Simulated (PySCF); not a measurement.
# C₄H₄BF₃: a tour of settings, part 2 of 2

PySCF 2.14.0. Atoms count from 0.

**4. NMR shieldings: PBE0/IGLO-II**

The job: settings as JSON, then the geometry in Å.

```
{"job": {"kind": "nmr", "xc": "PBE0", "basis": "IGLO-II", "pop": false, "scf": {"level_shift": 2.0, "max_cycle": 65}}, "charge": 0, "multiplicity": 1}
F      2.429590     1.267437    -0.085224
C      1.881601     0.135521    -0.572922
C      0.715332    -0.295517    -0.177100
C     -0.357219    -1.269044    -0.245004
C     -0.462357    -0.062993     0.698688
B     -1.438153     1.100747     0.373835
F     -1.812198     1.393178    -0.856664
F     -1.980171     1.861484     1.302708
H      2.521859    -0.345869    -1.297608
H     -0.206638    -2.240728     0.202124
H     -0.991136    -1.275837    -1.120130
H     -0.299312    -0.269066     1.751271
```

With the program's defaults for keys left out, this is: GIAO PBE0/IGLO-II NMR shielding, non-relativistic, gas phase.

The log of the run:

```text
final grid: 112344 points
cycle   1  E = -478.3780398237  dE =  1.705e+00  |g| = 1.441e+00  |ddm| = 2.661e+00
cycle   2  E = -478.7718307611  dE = -3.938e-01  |g| = 5.848e-01  |ddm| = 5.406e-01
cycle   3  E = -478.8493275238  dE = -7.750e-02  |g| = 3.385e-01  |ddm| = 2.651e-01
cycle   4  E = -478.8777353145  dE = -2.841e-02  |g| = 2.342e-01  |ddm| = 1.790e-01
cycle   5  E = -478.8918110769  dE = -1.408e-02  |g| = 1.657e-01  |ddm| = 1.333e-01
cycle   6  E = -478.8989681904  dE = -7.157e-03  |g| = 1.187e-01  |ddm| = 1.009e-01
cycle   7  E = -478.9026861863  dE = -3.718e-03  |g| = 8.747e-02  |ddm| = 7.661e-02
cycle   8  E = -478.9046860197  dE = -2.000e-03  |g| = 6.538e-02  |ddm| = 5.845e-02
cycle   9  E = -478.9058071930  dE = -1.121e-03  |g| = 4.919e-02  |ddm| = 4.484e-02
cycle  10  E = -478.9064643454  dE = -6.572e-04  |g| = 3.667e-02  |ddm| = 3.481e-02
cycle  11  E = -478.9068284697  dE = -3.641e-04  |g| = 2.878e-02  |ddm| = 2.667e-02
cycle  12  E = -478.9070451395  dE = -2.167e-04  |g| = 2.264e-02  |ddm| = 2.078e-02
cycle  13  E = -478.9071793066  dE = -1.342e-04  |g| = 1.758e-02  |ddm| = 1.630e-02
cycle  14  E = -478.9072607759  dE = -8.147e-05  |g| = 1.380e-02  |ddm| = 1.281e-02
cycle  15  E = -478.9073107905  dE = -5.001e-05  |g| = 1.093e-02  |ddm| = 1.007e-02
cycle  16  E = -478.9073418529  dE = -3.106e-05  |g| = 8.717e-03  |ddm| = 7.968e-03
cycle  17  E = -478.9073614417  dE = -1.959e-05  |g| = 6.963e-03  |ddm| = 6.331e-03
cycle  18  E = -478.9073739693  dE = -1.253e-05  |g| = 5.564e-03  |ddm| = 5.054e-03
cycle  19  E = -478.9073819632  dE = -7.994e-06  |g| = 4.460e-03  |ddm| = 4.041e-03
cycle  20  E = -478.9073870690  dE = -5.106e-06  |g| = 3.606e-03  |ddm| = 3.236e-03
cycle  21  E = -478.9073903787  dE = -3.310e-06  |g| = 2.927e-03  |ddm| = 2.603e-03
cycle  22  E = -478.9073925657  dE = -2.187e-06  |g| = 2.360e-03  |ddm| = 2.109e-03
cycle  23  E = -478.9073939995  dE = -1.434e-06  |g| = 1.909e-03  |ddm| = 1.709e-03
cycle  24  E = -478.9073949374  dE = -9.379e-07  |g| = 1.555e-03  |ddm| = 1.385e-03
cycle  25  E = -478.9073955604  dE = -6.230e-07  |g| = 1.268e-03  |ddm| = 1.130e-03
cycle  26  E = -478.9073959757  dE = -4.153e-07  |g| = 1.035e-03  |ddm| = 9.236e-04
cycle  27  E = -478.9073962547  dE = -2.790e-07  |g| = 8.459e-04  |ddm| = 7.573e-04
cycle  28  E = -478.9073964421  dE = -1.874e-07  |g| = 6.913e-04  |ddm| = 6.227e-04
cycle  29  E = -478.9073965683  dE = -1.262e-07  |g| = 5.684e-04  |ddm| = 5.123e-04
cycle  30  E = -478.9073966538  dE = -8.551e-08  |g| = 4.688e-04  |ddm| = 4.226e-04
cycle  31  E = -478.9073967122  dE = -5.843e-08  |g| = 3.861e-04  |ddm| = 3.500e-04
cycle  32  E = -478.9073967524  dE = -4.017e-08  |g| = 3.173e-04  |ddm| = 2.908e-04
cycle  33  E = -478.9073967798  dE = -2.737e-08  |g| = 2.623e-04  |ddm| = 2.412e-04
cycle  34  E = -478.9073967986  dE = -1.886e-08  |g| = 2.176e-04  |ddm| = 2.008e-04
cycle  35  E = -478.9073968116  dE = -1.298e-08  |g| = 1.809e-04  |ddm| = 1.672e-04
cycle  36  E = -478.9073968207  dE = -9.090e-09  |g| = 1.504e-04  |ddm| = 1.397e-04
cycle  37  E = -478.9073968270  dE = -6.321e-09  |g| = 1.246e-04  |ddm| = 1.170e-04
cycle  38  E = -478.9073968314  dE = -4.388e-09  |g| = 1.038e-04  |ddm| = 9.795e-05
cycle  39  E = -478.9073968345  dE = -3.087e-09  |g| = 8.660e-05  |ddm| = 8.219e-05
cycle  40  E = -478.9073968366  dE = -2.149e-09  |g| = 7.300e-05  |ddm| = 6.877e-05
cycle  41  E = -478.9073968382  dE = -1.534e-09  |g| = 6.126e-05  |ddm| = 5.810e-05
cycle  42  E = -478.9073968393  dE = -1.075e-09  |g| = 5.142e-05  |ddm| = 4.868e-05
cycle  43  E = -478.9073968400  dE = -7.711e-10  |g| = 4.306e-05  |ddm| = 4.113e-05
cycle  44  E = -478.9073968406  dE = -5.450e-10  |g| = 3.616e-05  |ddm| = 3.464e-05
cycle  45  E = -478.9073968410  dE = -3.889e-10  |g| = 3.072e-05  |ddm| = 2.925e-05
level shift removed, Fock matrix diagonalised once more
converged SCF energy = -478.9073968410

GIAO shielding tensors (ppm)
atom      isotropic    diamagn.    paramagn.     s11        s22        s33       span
  0 F      304.724     472.263    -167.539    212.475    298.336    403.360    190.885
  1 C       40.274     248.371    -208.097    -37.287     78.301     79.808    117.095
  2 C       81.057     258.484    -177.426      0.645     55.553    186.974    186.329
  3 C      178.565     251.515     -72.949    153.732    172.080    209.884     56.152
  4 C      185.245     252.141     -66.896    148.021    173.432    234.282     86.260
  5 B       77.639     191.407    -113.768     50.873     84.839     97.206     46.332
  6 F      268.073     474.189    -206.116    101.502    311.524    391.195    289.693
  7 F      247.741     470.249    -222.508     70.849    302.433    369.940    299.091
  8 H       24.880      29.555      -4.675     21.307     25.441     27.894      6.587
  9 H       30.477      30.085       0.392     25.365     26.259     39.807     14.442
 10 H       30.488      30.855      -0.367     25.124     27.797     38.543     13.420
 11 H       31.040      30.821       0.219     24.962     27.741     40.417     15.455
```

Run time: 55 s. Hardware: 1 thread of Arm Neoverse V1, shared host; peak memory 0.8 GiB.

Despite a large level shift, the SCF converged in 45 cycles.

This run: δ C1 148.7, C2 108.0, C3 10.5, C4 3.8, H8 7.22, H9 1.63 ppm.

**5. Ultraviolet spectrum: SCAN/cc-pCVDZ**

Same as in step 4 but for these lines:

```diff
@@ -1,2 +1,2 @@
-{"job": {"kind": "nmr", "xc": "PBE0", "basis": "IGLO-II", "pop": false, "scf": {"level_shift": 2.0, "max_cycle": 65}}, "charge": 0, "multiplicity": 1}
+{"job": {"kind": "uv", "xc": "SCAN", "basis": "cc-pCVDZ", "nstates": 6, "ntriplets": 5, "tda": false, "max_iter": 1, "scf": {"max_cycle": 55}}, "charge": 0, "multiplicity": 1}
 F      2.429590     1.267437    -0.085224
```

Method: SCAN/cc-pCVDZ.

The log of the run:

```text
KeyError: 'Element h (Z=1) not found in basis cc-pCVDZ version 0'
```

Wall time 0.02 s (1 thread of Arm Neoverse V1, shared host).

Why it failed: The basis cc-pCVDZ has no functions for an element of the molecule, so the input was refused before any integral. Cure: choose a basis that covers all elements.

**6. NMR shieldings: PBE0/pcseg-1**

Same as in step 5 but for these lines:

```diff
@@ -1,2 +1,2 @@
-{"job": {"kind": "uv", "xc": "SCAN", "basis": "cc-pCVDZ", "nstates": 6, "ntriplets": 5, "tda": false, "max_iter": 1, "scf": {"max_cycle": 55}}, "charge": 0, "multiplicity": 1}
+{"job": {"kind": "nmr", "xc": "PBE0", "basis": "pcseg-1", "pop": false, "scf": {"guess": "1e", "max_cycle": 95}}, "charge": 0, "multiplicity": 1}
 F      2.429590     1.267437    -0.085224
```

With the program's defaults for keys left out, this is: GIAO PBE0/pcseg-1 NMR shielding, non-relativistic, gas phase.

The log of the run:

```text
final grid: 112344 points
cycle   1  E = -347.2489034739  dE =  8.610e+01  |g| = 1.206e+01  |ddm| = 2.986e+02
cycle   2  E = -281.2004554391  dE =  6.605e+01  |g| = 1.496e+01  |ddm| = 3.016e+02
cycle   3  E = -421.5916157247  dE = -1.404e+02  |g| = 1.032e+01  |ddm| = 4.620e+01
cycle   4  E = -412.8389952110  dE =  8.753e+00  |g| = 1.086e+01  |ddm| = 4.513e+01
cycle   5  E = -475.5091501740  dE = -6.267e+01  |g| = 3.836e+00  |ddm| = 1.998e+01
cycle   6  E = -470.2876366582  dE =  5.222e+00  |g| = 4.653e+00  |ddm| = 8.536e+00
cycle   7  E = -478.0345404808  dE = -7.747e+00  |g| = 1.723e+00  |ddm| = 8.947e+00
cycle   8  E = -478.5530049601  dE = -5.185e-01  |g| = 6.812e-01  |ddm| = 1.920e+00
cycle   9  E = -478.5966750155  dE = -4.367e-02  |g| = 5.275e-01  |ddm| = 1.010e+00
cycle  10  E = -478.6627295886  dE = -6.605e-02  |g| = 1.542e-01  |ddm| = 6.237e-01
cycle  11  E = -478.6665071557  dE = -3.778e-03  |g| = 5.942e-02  |ddm| = 1.613e-01
cycle  12  E = -478.6671663050  dE = -6.591e-04  |g| = 1.695e-02  |ddm| = 7.014e-02
cycle  13  E = -478.6672231197  dE = -5.681e-05  |g| = 4.579e-03  |ddm| = 1.823e-02
cycle  14  E = -478.6672275679  dE = -4.448e-06  |g| = 9.311e-04  |ddm| = 4.850e-03
cycle  15  E = -478.6672277390  dE = -1.710e-07  |g| = 3.594e-04  |ddm| = 1.306e-03
cycle  16  E = -478.6672277650  dE = -2.600e-08  |g| = 8.694e-05  |ddm| = 3.992e-04
cycle  17  E = -478.6672277667  dE = -1.740e-09  |g| = 2.302e-05  |ddm| = 1.795e-04
cycle  18  E = -478.6672277667  dE = -2.694e-11  |g| = 1.989e-05  |ddm| = 5.484e-05
converged SCF energy = -478.6672277667

GIAO shielding tensors (ppm)
atom      isotropic    diamagn.    paramagn.     s11        s22        s33       span
  0 F      307.594     474.544    -166.950    218.922    300.609    403.250    184.328
  1 C       48.569     248.531    -199.962    -26.592     83.729     88.570    115.161
  2 C       87.597     262.151    -174.555     10.480     60.947    191.363    180.884
  3 C      184.982     250.696     -65.714    159.179    181.250    214.517     55.338
  4 C      190.903     253.132     -62.228    153.564    181.447    237.698     84.134
  5 B       81.950     196.802    -114.852     55.777     87.798    102.277     46.500
  6 F      273.356     466.563    -193.207    110.178    313.167    396.722    286.544
  7 F      252.420     463.699    -211.279     75.874    304.872    376.514    300.639
  8 H       24.405      29.172      -4.767     20.630     25.108     27.477      6.847
  9 H       30.151      29.568       0.584     24.932     25.950     39.572     14.640
 10 H       30.148      30.201      -0.053     24.679     27.529     38.237     13.558
 11 H       30.764      30.809      -0.045     24.641     27.403     40.247     15.606
```

Run time: 16 s. Hardware: 1 thread of Arm Neoverse V1, shared host; peak memory 0.67 GiB.

Despite a poor start guess, the SCF converged in 18 cycles.

This run: δ C1 148.4, C2 109.4, C3 12.0, C4 6.1, H8 7.47, H10 1.73 ppm.

**7. Comparing the runs: NMR shifts**

Shifts (ppm) of some atoms, chosen among heavy atoms and hydrogens apart, means over like atoms, with basis size and wall time:

| run | C1 | C4 | H8 | H10 | F6 | F0 | B5 | functions | time |
| --- | --- | --- | --- | --- | --- | --- | --- | --- | --- |
| PBE0/pcSseg-1 | 150.7 | 4.0 | 7.43 | 1.66 | -77.8 | -127.5 | 26.6 | 156 | 16 s |
| PBE0/IGLO-II | 148.7 | 3.8 | 7.22 | 1.61 | -77.3 | -124.1 | 25.4 | 200 | 55 s |
| PBE0/pcseg-1 | 148.4 | 6.1 | 7.47 | 1.73 | -81.2 | -125.9 | 24.5 | 132 | 16 s |

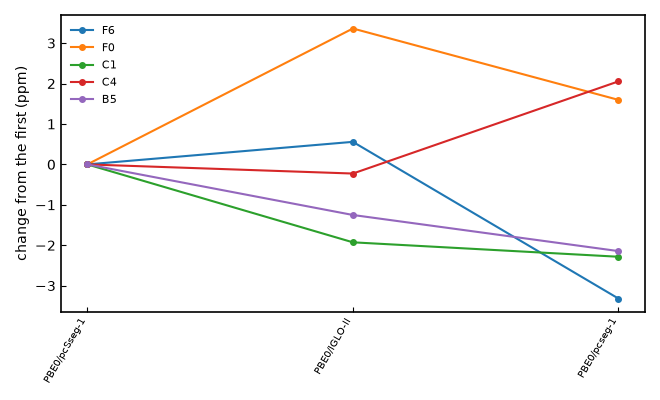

How five of the tabulated atoms move from run to run.

**8. Results**

This closing draws on all 2 parts.

| quantity | value |
| --- | --- |
| 13C shifts against TMS (PBE0/pcSseg-1) | 150.7, 108.4, 10.8, 4.0 ppm |
| 1H shifts against TMS (PBE0/pcSseg-1) | 7.43, 1.69, 1.66, 1.08 ppm |
| 19F shifts against CFCl3 (PBE0/pcSseg-1, means over atoms taken as alike) | -77.8, -127.5 ppm |
| 11B shifts against BF3·OEt2 (PBE0/pcSseg-1) | 26.6 ppm |
| lowest singlet (PBE0/def2-SVPD) | 6.23 eV (199 nm), f = 0.018 |
| brightest single state of those computed | state 3, 7.26 eV, f = 0.269 |
| lowest triplet | 4.42 eV |
| range of the shift of F6 | -81.2 to -77.3 ppm |
| property runs in this session | 5, of which 1 failed and 0 gave unsound results |

In words: Single values in the summary come from the first run of each kind that ended normally (PBE0/pcSseg-1; PBE0/def2-SVPD), which need not be the best level. The most deshielded hydrogen is H8 (hydrogen on an alkene CH), at 7.43 ppm: olefinic region. At PBE0/pcSseg-1: The largest span, 303 ppm, is at F6, F7, where the paramagnetic term is -219 ppm. The first singlet state (HOMO→LUMO 0.66, HOMO→LUMO+1 0.30) lies at 6.23 eV and is weak; of the 6 states computed, the strongest absorption comes from state 3 at 7.26 eV. The lowest triplet lies 1.82 eV below the lowest singlet (triplets in Tamm-Dancoff, singlets in full TDDFT). In ppm, F6 (with its like atoms) moves most: its shift spreads over 3.9 ppm, from -81.2 (PBE0/pcseg-1) to -77.3 (PBE0/IGLO-II).
